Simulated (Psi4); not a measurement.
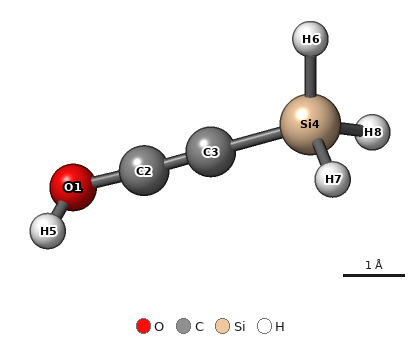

The structure (ball-and-stick view, seen at a tilt; atoms are numbered from 1 in the order of the input). Bond lengths as drawn: C–C 1.21 Å, C–O 1.30 Å, C–Si 1.81 Å, H–O 0.97 Å and H–Si 1.49 Å.

**Run report: C2H4OSi, single-point calculation**

C2H4OSi, SMILES OC#C[SiH3], computed with CCSD/6-31G*, RHF (Psi4 1.11).

The geometry comes from this level: PBE0-D4/def2-TZVP.

## The input (calc.dat)
```
memory 1600 mb

molecule m {
  0 1
  O      2.579200     0.927900     0.488100
  C      1.380900     0.489600     0.263100
  C      0.263000     0.053700     0.119800
  Si    -1.409600    -0.594800    -0.108400
  H      2.920800     1.394400    -0.284700
  H     -2.349500     0.046300     0.846200
  H     -1.863400    -0.311200    -1.494000
  H     -1.429300    -2.063000     0.114200
  units angstrom
  symmetry c1
}

set {
  basis           6-31G*
  reference       rhf
  scf_type        pk
  num_frozen_docc 8
  guess           sad
}

energy("ccsd")
```

Launch command:
```bash
psi4 -n 1 calc.dat calc.out
```

## The program's output
```
Psi4 1.11 release

   => Loading Basis Set <=

    Name: 6-31G*
    Role: ORBITAL
    Keyword: BASIS

         ---------------------------------------------------------
                                   SCF
                              RHF Reference
                        1 Threads,   1525 MiB Core
         ---------------------------------------------------------

  ==> Geometry <==

    Molecular point group: c1
    Full point group: C1

    Geometry (in Angstrom), charge = 0, multiplicity = 1:

       Center              X                  Y                   Z               Mass
    ------------   -----------------  -----------------  -----------------  -----------------
         O            2.318073710705     0.875405058283     0.369431347309    15.994914619570
         C            1.119773710705     0.437105058283     0.144431347309    12.000000000000
         C            0.001873710705     0.001205058283     0.001131347309    12.000000000000
         SI          -1.670726289295    -0.647294941717    -0.227068652691    27.976926534650
         H            2.659673710705     1.341905058283    -0.403368652691     1.007825032230
         H           -2.610626289295    -0.006194941717     0.727531347309     1.007825032230
         H           -2.124526289295    -0.363694941717    -1.612668652691     1.007825032230
         H           -1.690426289295    -2.115494941717    -0.004468652691     1.007825032230

  Running in c1 symmetry.

  Rotational constants: A =      2.54366  B =      0.07120  C =      0.07098 [cm^-1]
  Rotational constants: A =  76256.90691  B =   2134.64608  C =   2127.90435 [MHz]
  Nuclear repulsion =  131.754141004311577

  Charge       = 0
  Multiplicity = 1
  Electrons    = 38
  Nalpha       = 19
  Nbeta        = 19

  ==> Algorithm <==

  SCF Algorithm Type is PK.
  DIIS enabled.
  MOM disabled.
  Fractional occupation disabled.
  Guess Type is SAD.
  Energy threshold   = 1.00e-08
  Density threshold  = 1.00e-08
  Integral threshold = 1.00e-12

  ==> Primary Basis <==

  Basis Set: 6-31G*
    Blend: 6-31G*
    Number of shells: 34
    Number of basis functions: 72
    Number of Cartesian functions: 72
    Spherical Harmonics?: false
    Max angular momentum: 2

  ==> Integral Setup <==

  Using in-core PK algorithm.
   Calculation information:
      Number of atoms:                   8
      Number of AO shells:              34
      Number of primitives:             88
      Number of atomic orbitals:        72
      Number of basis functions:        72

      Integral cutoff                 1.00e-12
      Number of threads:                 1

  Performing in-core PK
  Using 6909012 doubles for integral storage.
  We computed 152547 shell quartets total.
  Whereas there are 177310 unique shell quartets.

  ==> DiskJK: Disk-Based J/K Matrices <==

    J tasked:                  Yes
    K tasked:                  Yes
    wK tasked:                  No
    Memory [MiB]:             1144
    Schwarz Cutoff:          1E-12

  Minimum eigenvalue in the overlap matrix is 5.5050047829E-04.
  Reciprocal condition number of the overlap matrix is 8.8638680522E-05.
    Using symmetric orthogonalization.

  ==> Pre-Iterations <==

  SCF Guess: Superposition of Atomic Densities via on-the-fly atomic UHF (no occupation information).

   -------------------------
    Irrep   Nso     Nmo
   -------------------------
     A         72      72
   -------------------------
    Total      72      72
   -------------------------

  ==> Iterations <==

                        Total Energy        Delta E     RMS |[F,P]|

   @RHF iter SAD:  -440.80282741190604   -4.40803e+02   0.00000e+00
   @RHF iter   1:  -441.66527154915758   -8.62444e-01   5.53539e-03 DIIS/ADIIS
   @RHF iter   2:  -441.73430100570681   -6.90295e-02   3.15778e-03 DIIS/ADIIS
   @RHF iter   3:  -441.75882397946248   -2.45230e-02   7.98327e-04 DIIS/ADIIS
   @RHF iter   4:  -441.76102193284180   -2.19795e-03   2.61809e-04 DIIS/ADIIS
   @RHF iter   5:  -441.76133153415310   -3.09601e-04   6.38934e-05 DIIS
   @RHF iter   6:  -441.76135236031911   -2.08262e-05   2.59762e-05 DIIS
   @RHF iter   7:  -441.76135716747046   -4.80715e-06   1.08460e-05 DIIS
   @RHF iter   8:  -441.76135896268261   -1.79521e-06   5.07844e-06 DIIS
   @RHF iter   9:  -441.76135951465113   -5.51969e-07   1.50625e-06 DIIS
   @RHF iter  10:  -441.76135955189153   -3.72404e-08   2.77746e-07 DIIS
   @RHF iter  11:  -441.76135955271900   -8.27470e-10   6.09664e-08 DIIS
   @RHF iter  12:  -441.76135955274867   -2.96723e-11   1.57775e-08 DIIS
   @RHF iter  13:  -441.76135955275163   -2.95586e-12   3.24832e-09 DIIS
  Energy and wave function converged.

  ==> Post-Iterations <==

    Orbital Energies [Eh]
    ---------------------

    Doubly Occupied:

       1A    -68.772801     2A    -20.652758     3A    -11.309410
       4A    -11.208161     5A     -6.130187     6A     -4.236601
       7A     -4.236449     8A     -4.236361     9A     -1.464243
      10A     -1.018388    11A     -0.833497    12A     -0.745758
      13A     -0.675243    14A     -0.628577    15A     -0.550281
      16A     -0.488550    17A     -0.486722    18A     -0.385292
      19A     -0.367781

    Virtual:

      20A      0.156789    21A      0.161929    22A      0.170636
      23A      0.196223    24A      0.266129    25A      0.276696
      26A      0.280964    27A      0.331126    28A      0.402722
      29A      0.418502    30A      0.422451    31A      0.467130
      32A      0.675917    33A      0.756303    34A      0.761571
      35A      0.820597    36A      0.822831    37A      0.881626
      38A      0.882779    39A      0.890355    40A      0.974683
      41A      1.028812    42A      1.038096    43A      1.099328
      44A      1.175697    45A      1.253626    46A      1.256520
      47A      1.304651    48A      1.390893    49A      1.437260
      50A      1.438144    51A      1.493780    52A      1.627708
      53A      1.703658    54A      1.725707    55A      1.743000
      56A      1.828177    57A      1.989886    58A      2.084915
      59A      2.221714    60A      2.293157    61A      2.309661
      62A      2.353883    63A      2.720403    64A      2.815501
      65A      3.153860    66A      3.214649    67A      3.221511
      68A      3.303805    69A      3.726614    70A      4.550442
      71A      4.709296    72A      5.277920

    Final Occupation by Irrep:
              A
    DOCC [    19 ]
    NA   [    19 ]
    NB   [    19 ]

  @RHF Final Energy:  -441.76135955275163

   => Energetics <=

    Nuclear Repulsion Energy =            131.7541410043115775
    One-Electron Energy =                -870.1768810336313891
    Two-Electron Energy =                 296.6613804765681834
    Total Energy =                       -441.7613595527516281

Computation Completed

Properties will be evaluated at   0.000000,   0.000000,   0.000000 [a0]

Properties computed using the SCF density matrix

 Multipole Moments:

 ------------------------------------------------------------------------------------
     Multipole            Electronic (a.u.)      Nuclear  (a.u.)        Total (a.u.)
 ------------------------------------------------------------------------------------

 L = 1.  Multiply by 2.5417464519 to convert [e a0] to [Debye]
 Dipole X            :          4.0817457           -3.5557068            0.5260389
 Dipole Y            :          1.5468132           -1.0818829            0.4649303
 Dipole Z            :          0.6459983           -1.2152995           -0.5693012
 Magnitude           :                                                    0.9038700

 ------------------------------------------------------------------------------------

	total time  =          2 seconds =       0.03 minutes
 MINTS: Wrapper to libmints.

   Calculation information:
      Number of threads:                 1
      Number of atoms:                   8
      Number of AO shells:              34
      Number of SO shells:              34
      Number of primitives:             88
      Number of atomic orbitals:        72
      Number of basis functions:        72

      Number of irreps:                  1
      Integral cutoff                 1.00e-12
      Number of functions per irrep: [  72 ]

 OEINTS: Overlap, kinetic, potential, dipole, and quadrupole integrals
         stored in file 35.

      Computing two-electron integrals...done
      Computed 3054263 non-zero two-electron integrals.
        Stored in file 33.

	Wfn Parameters:
	--------------------
	Wavefunction         = CCSD
	Number of irreps     = 1
	Number of MOs        = 72
	Number of active MOs = 64
	AO-Basis             = NONE
	Semicanonical        = false
	Reference            = RHF
	Print Level          = 1

	IRREP	# MOs	# FZDC	# DOCC	# SOCC	# VIRT	# FZVR
	-----	-----	------	------	------	------	------
	 A	   72	    8	    11	    0	    53	    0
	Transforming integrals...
	IWL integrals will be deleted.
	(OO|OO)...
	Presorting SO-basis two-electron integrals.
	Sorting File: SO Ints (nn|nn) nbuckets = 1
	Constructing frozen core operators
	Starting first half-transformation.
	Sorting half-transformed integrals.
	First half integral transformation complete.
	Starting second half-transformation.
	Two-electron integral transformation complete.
	(OO|OV)...
	Starting second half-transformation.
	Two-electron integral transformation complete.
	(OO|VV)...
	Starting second half-transformation.
	Two-electron integral transformation complete.
	(OV|OO)...
	Starting first half-transformation.
	Sorting half-transformed integrals.
	First half integral transformation complete.
	Starting second half-transformation.
	Two-electron integral transformation complete.
	(OV|OV)...
	Starting second half-transformation.
	Two-electron integral transformation complete.
	(OV|VV)...
	Starting second half-transformation.
	Two-electron integral transformation complete.
	(VV|OO)...
	Starting first half-transformation.
	Sorting half-transformed integrals.
	First half integral transformation complete.
	Starting second half-transformation.
	Two-electron integral transformation complete.
	(VV|OV)...
	Starting second half-transformation.
	Two-electron integral transformation complete.
	(VV|VV)...
	Starting second half-transformation.
	Two-electron integral transformation complete.
	Frozen core energy     =   -491.68766281929686

	Size of irrep 0 of <ab|cd> integrals:      7.890 (MW) /     63.124 (MB)
	Total:                                     7.890 (MW) /     63.124 (MB)

	Size of irrep 0 of <ia|bc> integrals:      1.638 (MW) /     13.101 (MB)
	Total:                                     1.638 (MW) /     13.101 (MB)

	Size of irrep 0 of tijab amplitudes:       0.340 (MW) /      2.719 (MB)
	Total:                                     0.340 (MW) /      2.719 (MB)

	Nuclear Rep. energy          =    131.75414100431158
	SCF energy                   =   -441.76135955275163
	One-electron energy          =   -148.36701065985400
	Two-electron energy          =     66.53917292208814
	Reference energy             =   -441.76135955275117

	total time  =          1 seconds =       0.02 minutes
            **************************
            *                        *
            *        CCENERGY        *
            *                        *
            **************************

    Nuclear Rep. energy (wfn)     =  131.754141004311577
    SCF energy          (wfn)     = -441.761359552751628
    Reference energy    (file100) = -441.761359552751173

    Input parameters:
    -----------------
    Wave function   =     CCSD
    Reference wfn   =     RHF
    Brueckner       =     No
    Memory (Mbytes) =     1600.0
    Maxiter         =     50
    R_Convergence   =     1.0e-07
    E_Convergence   =     1.0e-06
    Restart         =     Yes
    DIIS            =     Yes
    AO Basis        =     NONE
    ABCD            =     NEW
    Cache Level     =     2
    Cache Type      =     LOW
    Print Level     =     1
    Num. of threads =     1
    # Amps to Print =     10
    Print MP2 Amps? =     No
    Analyze T2 Amps =     No
    Print Pair Ener =     No
    Local CC        =     No
    SCS-MP2         =     False
    SCSN-MP2        =     False
    SCS-CCSD        =     False

MP2 correlation energy -0.4996640255219996
                Solving CC Amplitude Equations
                ------------------------------
  Iter             Energy              RMS        T1Diag      D1Diag    New D1Diag    D2Diag
  ----     ---------------------    ---------   ----------  ----------  ----------   --------
     0        -0.499664025522000    0.000e+00    0.000000    0.000000    0.000000    0.155743
     1        -0.507600843846266    7.828e-02    0.010914    0.027445    0.027445    0.155874
     2        -0.524456709803109    2.969e-02    0.011486    0.028054    0.028054    0.166977
     3        -0.528718824332680    1.271e-02    0.013525    0.033236    0.033236    0.171994
     4        -0.528792737985548    3.611e-03    0.013802    0.034085    0.034085    0.173269
     5        -0.528912271612056    1.424e-03    0.013917    0.034442    0.034442    0.174072
     6        -0.528933340277668    3.675e-04    0.013931    0.034555    0.034555    0.174239
     7        -0.528929310649573    1.150e-04    0.013926    0.034550    0.034550    0.174265
     8        -0.528929874976949    3.424e-05    0.013925    0.034551    0.034551    0.174276
     9        -0.528930891794683    1.356e-05    0.013924    0.034552    0.034552    0.174279
    10        -0.528930367642621    5.956e-06    0.013924    0.034552    0.034552    0.174279
    11        -0.528930476275740    2.040e-06    0.013924    0.034552    0.034552    0.174279
    12        -0.528930394748817    7.094e-07    0.013924    0.034552    0.034552    0.174278
    13        -0.528930394371362    2.816e-07    0.013924    0.034552    0.034552    0.174278
    14        -0.528930397116647    1.067e-07    0.013924    0.034552    0.034552    0.174278
    15        -0.528930396404940    3.767e-08    0.013924    0.034552    0.034552    0.174278

    Iterations converged.

    Largest TIA Amplitudes:
             10  13        -0.0201771712
              9  14        -0.0191834567
              5   2        -0.0189354502
              5   5        -0.0187033170
              8   2        -0.0176673248
              7   0        -0.0148081110
              6   1         0.0116823577
              9  22         0.0092698539
             10  21         0.0091712380
              4   4         0.0090413146

    Largest TIjAb Amplitudes:
     10  10   5   5        -0.0450218471
      9   9   4   4        -0.0407653428
      9   9   0   0        -0.0402589743
     10  10   2   2        -0.0391347317
     10  10   2   5        -0.0345478599
     10  10   5   2        -0.0345478599
      9   9   0   4         0.0338510556
      9   9   4   0         0.0338510556
      8   8   2   2        -0.0283765106
      8   8   9   9        -0.0283618021

    SCF energy       (wfn)                    = -441.761359552751628
    Reference energy (file100)                = -441.761359552751173

    Opposite-spin MP2 correlation energy      =   -0.374193482502094
    Same-spin MP2 correlation energy          =   -0.125470543019905
    Singles MP2 correlation energy            =   -0.000000000000000
    MP2 correlation energy                    =   -0.499664025522000
      * MP2 total energy                      = -442.261023578273182

    Opposite-spin CCSD correlation energy     =   -0.418257618740242
    Same-spin CCSD correlation energy         =   -0.110672777664698
    Singles CCSD correlation energy           =    0.000000000000000
    CCSD correlation energy                   =   -0.528930396404940
      * CCSD total energy                     = -442.290289949156090

    Psi4 run time: 0:00:09.81
```

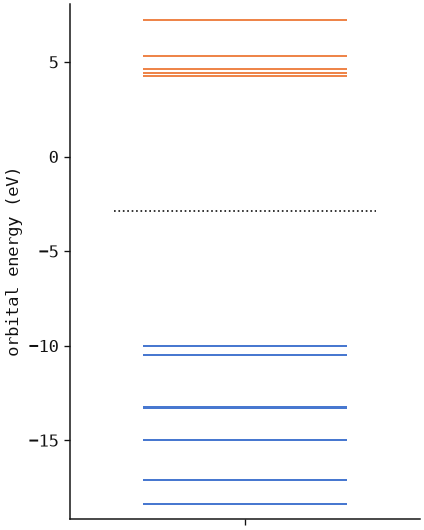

Orbital energies near the frontier (SCF reference); the dotted line parts filled from empty levels, and levels within 0.02 eV of each other stand side by side. Highest filled −10.01 eV, lowest empty 4.27 eV, 14.28 eV apart.

## Summary

| quantity | value |
| --- | --- |
| outcome | converged |
| total energy | −442.290290 hartree |
| SCF energy | −441.761360 hartree |
| MP2 energy | −442.261024 hartree |
| CCSD energy | −442.290290 hartree |
| correlation energy | −0.528930 hartree |
| basis functions | 72 |
| T1 diagnostic | 0.014 |
| HOMO of the SCF reference | −10.01 eV |
| LUMO of the SCF reference | 4.27 eV |
| hardware | 1 thread of Intel Xeon @ 2.90GHz (Ice Lake), 16 GiB of memory available, shared host |
| wall time | 12 s |
| peak memory | 0.36 GiB |
